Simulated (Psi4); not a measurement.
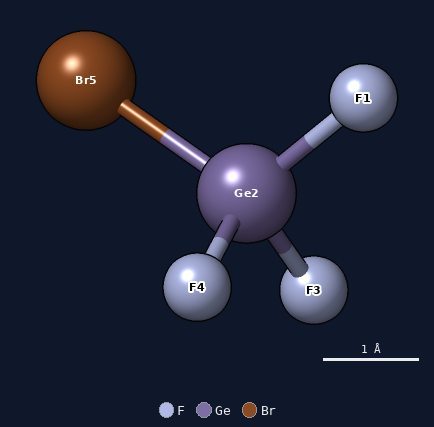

**Figure 1.** The input geometry (ball-and-stick view, seen at a tilt; atoms are numbered from 1 in the order of the input). Sticks mark near contacts. Bond lengths as drawn: Br–Ge 2.24 Å and F–Ge 1.70 Å.

## Run report: GeBrF3, property calculation

The run: property calculation of GeBrF3. Method and program: PBE0/def2-TZVPP, RKS, dispersion D4 (Psi4 1.11).

The geometry was optimised with PBE0/def2-TZVP.

**The input (brf3ge.py)**
```python
import psi4

psi4.set_memory(4400000000)
psi4.set_num_threads(2)
psi4.core.set_output_file('psi4.out', False)

geom = psi4.geometry("""
0 1
F      1.174722    -0.833527     0.953563
Ge    -0.004365    -0.061064     0.001914
F     -0.777862    -1.265567    -0.916550
F     -1.164742     0.582798     1.065475
Br     0.890699     1.523328    -1.299192
symmetry c1
""")

options = {'reference': 'rks', 'scf_type': 'df', 'dft_radial_points': 99, 'dft_spherical_points': 590}
psi4.set_options(options)

e_tot, wfn = psi4.energy("pbe0-d4/def2-TZVPP", return_wfn=True)
psi4.oeprop(wfn, "DIPOLE", "MULLIKEN_CHARGES", "LOWDIN_CHARGES", "WIBERG_LOWDIN_INDICES", title="PBE0-D4")
print(f'total energy {e_tot:.8f} hartree = {e_tot * 27.211386:.5f} eV')
```

Launched with:
```bash
python brf3ge.py
```

**The program's output**
```
=> Loading Basis Set <=

    Name: DEF2-TZVPP
    Role: ORBITAL
    Keyword: BASIS

   => PBE0-D4(BJ,EEQ)ATM: Empirical Dispersion <=

        a1 =       0.400856
        a2 =       5.029288
       alp =      16.000000
        s6 =       1.000000
        s8 =       1.200655
        s9 =       1.000000
        ga =       3.000000
        gc =       2.000000
        wf =       6.000000

         ---------------------------------------------------------
                                   SCF
                              RKS Reference
                        2 Threads,   4196 MiB Core
         ---------------------------------------------------------

  ==> Geometry <==

    Molecular point group: c1
    Full point group: C1

    Geometry (in Angstrom), charge = 0, multiplicity = 1:

       Center              X                  Y                   Z               Mass
    ------------   -----------------  -----------------  -----------------  -----------------
         F            0.910793869594    -1.247650010008     1.341692640037    18.998403162730
         GE          -0.268293130406    -0.475187010008     0.390043640037    73.921177761000
         F           -1.041790130406    -1.679690010008    -0.528420359963    18.998403162730
         F           -1.428670130406     0.168674989992     1.453604640037    18.998403162730
         BR           0.626770869594     1.109204989992    -0.911062359963    78.918337600000

  Running in c1 symmetry.

  Rotational constants: A =      0.11840  B =      0.04277  C =      0.04276 [cm^-1]
  Rotational constants: A =   3549.54566  B =   1282.15001  C =   1281.97144 [MHz]
  Nuclear repulsion =  733.572058791912013

  Charge       = 0
  Multiplicity = 1
  Electrons    = 94
  Nalpha       = 47
  Nbeta        = 47

  ==> Algorithm <==

  SCF Algorithm Type is DF.
  DIIS enabled.
  MOM disabled.
  Fractional occupation disabled.
  Guess Type is SAD.
  Energy threshold   = 1.00e-06
  Density threshold  = 1.00e-06
  Integral threshold = 1.00e-12

  ==> Primary Basis <==

  Basis Set: DEF2-TZVPP
    Blend: DEF2-TZVPP
    Number of shells: 65
    Number of basis functions: 189
    Number of Cartesian functions: 218
    Spherical Harmonics?: true
    Max angular momentum: 3

  ==> DFT Potential <==

   => LibXC <=

    Version 7.1.2

   => Composite Functional: PBE0-D4BJEEQATM <=

    PBE0-d4bjeeqatm Hyb-GGA Exchange-Correlation Functional

    Deriv               =              1
    GGA                 =           TRUE
    Meta                =          FALSE

    Exchange Hybrid     =           TRUE
    MP2 Hybrid          =          FALSE

   => Exchange Functionals <=

    0.7500   Perdew, Burke & Ernzerhof

   => Exact (HF) Exchange <=

    0.2500               HF

   => Correlation Functionals <=

    1.0000   Perdew, Burke & Ernzerhof

   => LibXC Density Thresholds  <==

    XC_HYB_GGA_XC_PBEH:  1.00E-15

   => Molecular Quadrature <=

    Radial Scheme          =       TREUTLER
    Pruning Scheme         =           NONE
    Nuclear Scheme         =       TREUTLER

    Blocking Scheme        =         OCTREE
    BS radius alpha        =              1
    Pruning alpha          =              1
    Radial Points          =             99
    Spherical Points       =            590
    Total Points           =         275759
    Total Blocks           =           2079
    Max Points             =            256
    Max Functions          =            177
    Weights Tolerance      =       1.00E-15

   => Loading Basis Set <=

    Name: (DEF2-TZVPP AUX)
    Role: JKFIT
    Keyword: DF_BASIS_SCF

  ==> Integral Setup <==

  DFHelper Memory: AOs need 0.202 GiB; user supplied 2.119 GiB.
  SCF_SUBTYPE=INCORE selected. In-core MEM_DF algorithm will be used.
  Using in-core AOs.

  ==> MemDFJK: Density-Fitted J/K Matrices <==

    J tasked:                   Yes
    K tasked:                   Yes
    wK tasked:                   No
    Memory [MiB]:              2169
    Algorithm:                 Core
    Schwarz Cutoff:           1E-12
    Mask sparsity (%):       7.3626
    Fitting Condition:        1E-10

   => Auxiliary Basis Set <=

  Basis Set: (DEF2-TZVPP AUX)
    Blend: DEF2-UNIVERSAL-JKFIT
    Number of shells: 195
    Number of basis functions: 763
    Number of Cartesian functions: 1021
    Spherical Harmonics?: true
    Max angular momentum: 5

  Cached 100.0% of DFT collocation blocks in 0.954 [GiB].

  Minimum eigenvalue in the overlap matrix is 6.2253228935E-03.
  Reciprocal condition number of the overlap matrix is 1.3818003856E-03.
    Using symmetric orthogonalization.

  ==> Pre-Iterations <==

  SCF Guess: Superposition of Atomic Densities via on-the-fly atomic UHF (no occupation information).

   -------------------------
    Irrep   Nso     Nmo
   -------------------------
     A        189     189
   -------------------------
    Total     189     189
   -------------------------

  ==> Iterations <==

                           Total Energy        Delta E     RMS |[F,P]|

   @DF-RKS iter SAD: -4945.27228236818610   -4.94527e+03   0.00000e+00
   @DF-RKS iter   1: -4948.67237574645878   -3.40009e+00   1.70746e-02 DIIS/ADIIS
   @DF-RKS iter   2: -4947.51246861655272    1.15991e+00   2.46205e-02 DIIS/ADIIS
   @DF-RKS iter   3: -4950.12654445144472   -2.61408e+00   1.97968e-03 DIIS/ADIIS
   @DF-RKS iter   4: -4950.13938147135013   -1.28370e-02   1.03455e-03 DIIS/ADIIS
   @DF-RKS iter   5: -4950.14756085084537   -8.17938e-03   2.87028e-04 DIIS/ADIIS
   @DF-RKS iter   6: -4950.14839400237179   -8.33152e-04   3.10793e-05 DIIS
   @DF-RKS iter   7: -4950.14840521052247   -1.12082e-05   1.38210e-05 DIIS
   @DF-RKS iter   8: -4950.14840895536327   -3.74484e-06   2.02506e-06 DIIS
   @DF-RKS iter   9: -4950.14840902641845   -7.10552e-08   3.37792e-07 DIIS
  Energy and wave function converged.

  ==> Post-Iterations <==

   Electrons on quadrature grid:
      Ntotal   =   93.9999982474 ; deviation = -1.753e-06

    Orbital Energies [Eh]
    ---------------------

    Doubly Occupied:

       1A   -483.308498     2A   -399.218345     3A    -62.708746
       4A    -56.481899     5A    -56.479069     6A    -56.479069
       7A    -50.027287     8A    -44.508935     9A    -44.508485
      10A    -44.508483    11A    -24.791885    12A    -24.791871
      13A    -24.791813    14A     -8.827752    15A     -6.637420
      16A     -6.628189    17A     -6.628188    18A     -6.404415
      19A     -4.560141    20A     -4.559448    21A     -4.559443
      22A     -2.723355    23A     -2.720539    24A     -2.720538
      25A     -2.713021    26A     -2.713021    27A     -1.375120
      28A     -1.375103    29A     -1.361756    30A     -1.354734
      31A     -1.354730    32A     -1.247833    33A     -1.210145
      34A     -1.210100    35A     -0.846486    36A     -0.625859
      37A     -0.529378    38A     -0.529346    39A     -0.509345
      40A     -0.473468    41A     -0.473456    42A     -0.459974
      43A     -0.459946    44A     -0.451915    45A     -0.427493
      46A     -0.362969    47A     -0.362961

    Virtual:

      48A     -0.074143    49A      0.031034    50A      0.031114
      51A      0.064644    52A      0.131768    53A      0.190867
      54A      0.198372    55A      0.198398    56A      0.211831
      57A      0.211835    58A      0.240304    59A      0.275378
      60A      0.275407    61A      0.323599    62A      0.323706
      63A      0.392852    64A      0.410716    65A      0.410729
      66A      0.481374    67A      0.492905    68A      0.492986
      69A      0.545268    70A      0.592560    71A      0.592697
      72A      0.645502    73A      0.672421    74A      0.672430
      75A      0.722776    76A      0.722858    77A      0.748687
      78A      0.859564    79A      0.913537    80A      0.913618
      81A      0.955509    82A      0.975596    83A      0.975690
      84A      1.004897    85A      1.005020    86A      1.013738
      87A      1.067628    88A      1.077115    89A      1.077195
      90A      1.125680    91A      1.228111    92A      1.228357
      93A      1.322419    94A      1.337931    95A      1.337971
      96A      1.435472    97A      1.435557    98A      1.491468
      99A      1.492791   100A      1.558215   101A      1.558254
     102A      1.585837   103A      1.585841   104A      1.587028
     105A      1.642164   106A      1.798343   107A      1.798408
     108A      1.927543   109A      1.938147   110A      2.015973
     111A      2.016162   112A      2.063536   113A      2.063695
     114A      2.125329   115A      2.296214   116A      2.297717
     117A      2.298011   118A      2.455253   119A      2.455388
     120A      2.463643   121A      2.481983   122A      2.554441
     123A      2.554544   124A      2.662874   125A      2.662980
     126A      2.763977   127A      2.804574   128A      2.804632
     129A      3.287900   130A      3.328074   131A      3.328210
     132A      3.343389   133A      3.384578   134A      3.384709
     135A      3.437774   136A      3.567699   137A      3.567814
     138A      3.942507   139A      3.988006   140A      3.988020
     141A      3.989594   142A      4.063740   143A      4.063939
     144A      4.103168   145A      4.103203   146A      4.787069
     147A      4.973102   148A      4.973925   149A      5.808673
     150A      6.828965   151A      6.840630   152A      6.840643
     153A      6.857094   154A      6.857101   155A      6.859744
     156A      6.859774   157A      6.859869   158A      6.861420
     159A      6.865198   160A      6.865208   161A      6.876468
     162A      6.907456   163A      6.909148   164A      6.909174
     165A      6.926718   166A      6.927476   167A      6.927520
     168A      6.965270   169A      6.969996   170A      6.970074
     171A      7.468717   172A      8.250586   173A      8.273146
     174A      8.273169   175A      8.309252   176A      8.309283
     177A      8.351647   178A      8.548067   179A      8.549892
     180A      8.550043   181A      8.568305   182A      8.618513
     183A      8.618849   184A      8.819493   185A      8.913610
     186A      8.913769   187A     56.929354   188A     57.080912
     189A     57.081474

    Final Occupation by Irrep:
              A
    DOCC [    47 ]
    NA   [    47 ]
    NB   [    47 ]

  @DF-RKS Final Energy: -4950.14840902641845

   => Energetics <=

    Nuclear Repulsion Energy =            733.5720587919120135
    One-Electron Energy =               -8357.0810180263470102
    Two-Electron Energy =                2825.1616432745913698
    DFT Exchange-Correlation Energy =    -151.7970873285766515
    Empirical Dispersion Energy =          -0.0040057379984958
    VV10 Nonlocal Energy =                  0.0000000000000000
    Total Energy =                      -4950.1484090264184488

Computation Completed

Properties will be evaluated at   0.000000,   0.000000,   0.000000 [a0]

Properties computed using the SCF density matrix

 Multipole Moments:

 ------------------------------------------------------------------------------------
     Multipole            Electronic (a.u.)      Nuclear  (a.u.)        Total (a.u.)
 ------------------------------------------------------------------------------------

 L = 1.  Multiply by 2.5417464519 to convert [e a0] to [Debye]
 Dipole X            :          1.5614185           -1.2952131            0.2662054
 Dipole Y            :          2.7594263           -2.2899606            0.4694658
 Dipole Z            :         -2.2691466            1.8823678           -0.3867788
 Magnitude           :                                                    0.6639739

 ------------------------------------------------------------------------------------

	total time  =         15 seconds =       0.25 minutes

Properties will be evaluated at   0.000000,   0.000000,   0.000000 [a0]

Properties computed using the PBE0-D4 density matrix

 Multipole Moments:

 ------------------------------------------------------------------------------------
     Multipole            Electronic (a.u.)      Nuclear  (a.u.)        Total (a.u.)
 ------------------------------------------------------------------------------------

 L = 1.  Multiply by 2.5417464519 to convert [e a0] to [Debye]
 Dipole X            :          1.5614185           -1.2952131            0.2662054
 Dipole Y            :          2.7594263           -2.2899606            0.4694658
 Dipole Z            :         -2.2691466            1.8823678           -0.3867788
 Magnitude           :                                                    0.6639739

 ------------------------------------------------------------------------------------
  Mulliken Charges: (a.u.)
   Center  Symbol    Alpha    Beta     Spin     Total
       1     F     4.65918  4.65918  0.00000 -0.31835
       2    GE    15.42728 15.42728  0.00000  1.14543
       3     F     4.65918  4.65918  0.00000 -0.31836
       4     F     4.65917  4.65917  0.00000 -0.31834
       5    BR    17.59519 17.59519  0.00000 -0.19038

   Total alpha = 47.00000, Total beta = 47.00000, Total charge =  0.00000

  Lowdin Charges: (a.u.)
   Center  Symbol    Alpha    Beta     Spin     Total
       1     F     4.54255  4.54255  0.00000 -0.08510
       2    GE    15.98194 15.98194  0.00000  0.03611
       3     F     4.54256  4.54256  0.00000 -0.08512
       4     F     4.54252  4.54252  0.00000 -0.08504
       5    BR    17.39043 17.39043  0.00000  0.21914

  Total alpha = 47.00000, Total beta = 47.00000, Total charge = -0.00000

  Wiberg Bond Indices using Orthogonal Lowdin Orbitals:

  Irrep: 1 Size: 5 x 5

                 1                   2                   3                   4                   5

    1     0.00000000000000     1.54430449305197     0.04042539633402     0.04045661950030     0.06139209570069
    2     1.54430449305197     0.00000000000000     1.54425696664003     1.54440824797727     1.77742051129229
    3     0.04042539633402     1.54425696664003     0.00000000000000     0.04043009275260     0.06141658502945
    4     0.04045661950030     1.54440824797727     0.04043009275260     0.00000000000000     0.06146108282075
    5     0.06139209570069     1.77742051129229     0.06141658502945     0.06146108282075     0.00000000000000

  Atomic Valences:

 #  #
 Irrep: 1
      1:    1.686578604586983
      2:    6.410390218961567
      3:    1.686529040756107
      4:    1.686756043050908
      5:    1.961690274843174
```

**Standard output**
```
total energy -4950.14840903 hartree = -134700.39912 eV
```

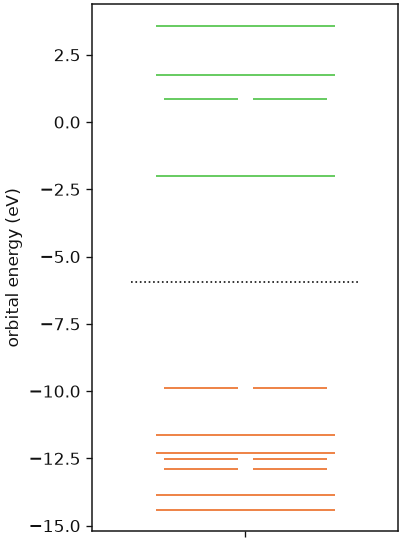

**Figure 2.** Orbital energies near the frontier; the dotted line parts filled from empty levels, and levels within 0.02 eV of each other stand side by side. Highest filled −9.88 eV, lowest empty −2.02 eV, 7.86 eV apart.

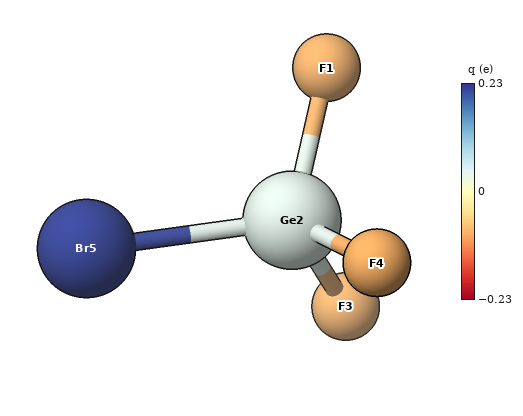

**Figure 3.** Löwdin charges, as the colour of each atom (ball-and-stick view, seen at a tilt; atoms are numbered from 1 in the order of the input). By element: F −0.09, Ge +0.04 and Br +0.22 e.

**Summary**

| quantity | value |
| --- | --- |
| outcome | converged |
| total energy | −4950.148409 hartree |
| dispersion energy | −0.004006 hartree |
| basis functions | 189 |
| HOMO | −9.88 eV |
| LUMO | −2.02 eV |
| dipole moment | 1.69 D |
| hardware | 2 threads of AMD EPYC (Zen 3), 192 GiB of memory available, shared host |
| wall time | 17 s (CPU time 49 s) |
| peak memory | 1.5 GiB |
